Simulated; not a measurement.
**CH5NOSW (SMILES [CH3][W]([NH2])(=[O])=[S]): density, localisation and related maps**

Input

```
crystal:
  periodic: [false, false, false]
  atoms:
    - {symbol: C, position_ang: [-1.521631, -0.232270, 0.238935]}
    - {symbol: W, position_ang: [0.314870, 0.363320, -0.613867]}
    - {symbol: N, position_ang: [1.720767, -0.318602, 0.514667]}
    - {symbol: O, position_ang: [0.336540, -0.366243, -2.148050]}
    - {symbol: S, position_ang: [0.269899, 2.501003, -0.682491]}
    - {symbol: H, position_ang: [-2.350790, 0.110579, -0.384725]}
    - {symbol: H, position_ang: [-1.559311, -1.323870, 0.303313]}
    - {symbol: H, position_ang: [-1.635083, 0.194274, 1.238480]}
    - {symbol: H, position_ang: [2.176475, 0.224931, 1.234321]}
    - {symbol: H, position_ang: [2.248274, -1.153122, 0.299417]}
basis:
  gaussian: {orbitals: def2-TZVPP}
hamiltonian: {xc: pbe0, dispersion: d4}
output: {orbitals: {seedname: orbitals}}
```

Run with:

```sh
dft run in.yaml --threads 4 --pin off --events-out ev --progress --plain --max-ram 10444MiB
```

Geometry: PBE0-D4/def2-TZVP; core potentials replace the inner electrons of W.

These are results of RKS PBE0-D4/def2-TZVPP, not measurements.

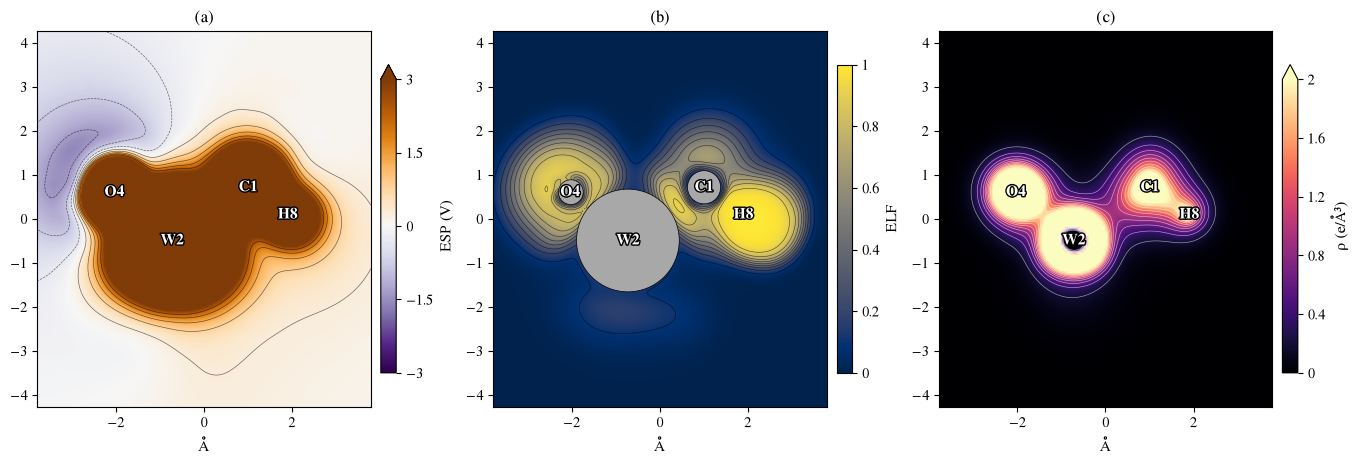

Figure 1. (a) molecular electrostatic potential; (b) electron localisation function; (c) electron density on the plane of atoms C1, W2 and O4. Grey discs cover the atomic cores in the ELF map.

Read the bonding off the picture.

Answer. The plane passes through C, W, O and H nuclei. W–O (1.70 Å): the density is about 1.9 e/Å³ at the midpoint; the ELF peaks at about 0.80 in the valence shell of O, 0.5 Å from its nucleus, and drops to about 0.40 between the two atoms. C–W (2.11 Å): ρ at the midpoint is about 0.93 e/Å³; the ELF peaks at about 0.90 in the valence shell of C, 0.7 Å from its nucleus, and is about 0.55 at the midpoint. C–H (1.09 Å): ρ at the midpoint is about 1.9 e/Å³; the ELF climbs to about 1 towards the hydrogen, as it does in any bond to H (a covalent bond by its length). In this plane, outside the dense part of the molecule, the potential is most negative (−1.6 V) near O4.

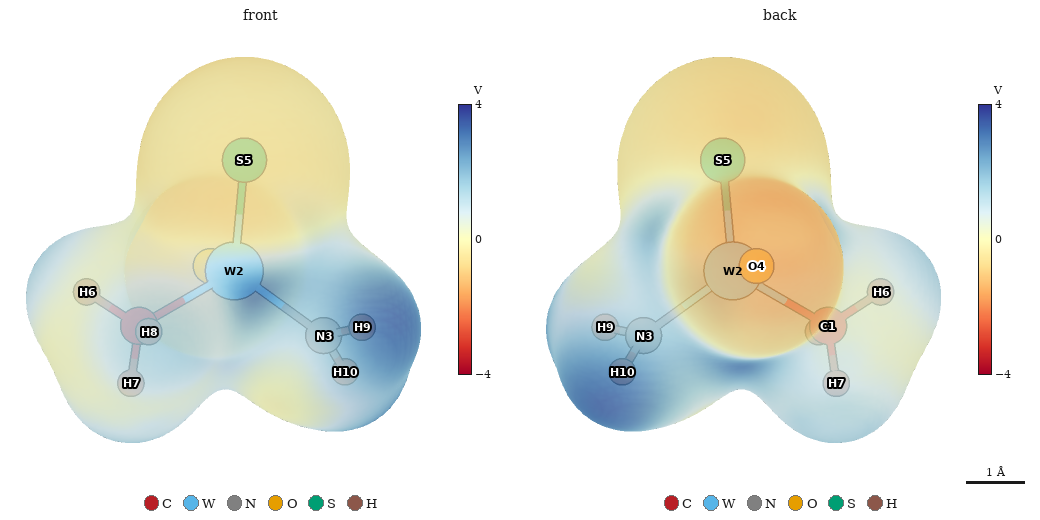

Figure 2. The electrostatic potential painted on the density surface at 0.004 e/bohr³, seen from the front and from behind; red is negative and blue positive.

Where is the surface potential most negative and most positive?

Answer. The most negative region (about −1.5 V, or −35 kcal/mol for a unit charge) lies over O4, the most positive (about +3.3 V, or +76 kcal/mol for a unit charge) over H9 and H10. O4 is a likely acceptor of a hydrogen bond.

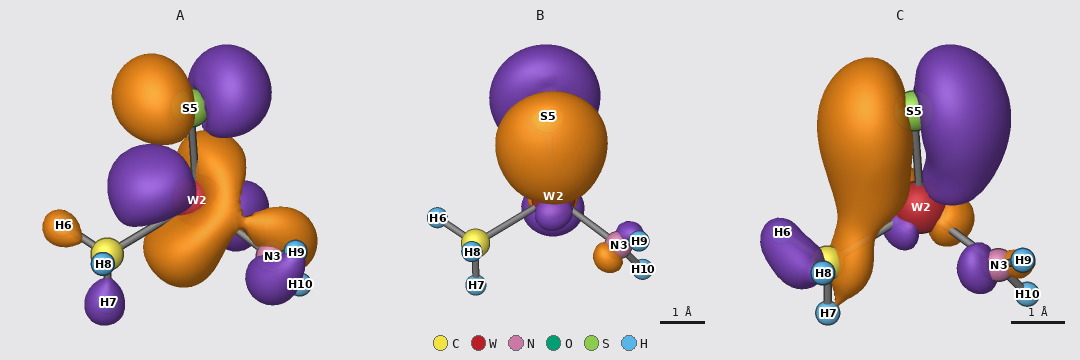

Figure 3. Three frontier orbitals at ±0.1 Å⁻³ᐟ² (orange and purple are the two phases), in no order.

Order the three orbitals by energy and name them.

Answer. C is the HOMO−1 (−7.89 eV). Its weight (Hirshfeld) is mainly on S5 (about 65 %) and W2 (about 20 %). B is the HOMO (−7.39 eV). Its weight (Hirshfeld) is mainly on S5 (about 70 %), O4 (about 15 %) and W2 (about 10 %); largely a lone pair of S5. A is the LUMO (−2.08 eV). By Hirshfeld shares it lies mainly on W2 (about 55 %), S5 (about 25 %) and N3 (about 5 %).

What is the HOMO–LUMO gap?

Answer. 5.31 eV between the orbital energies.

A run of the PBE0-D4/def2-TZVPP single point behind this (10 atoms in its input) took 3 s (wall time) on 4 threads of Arm Neoverse V2. The host was shared, and the program was a development build.
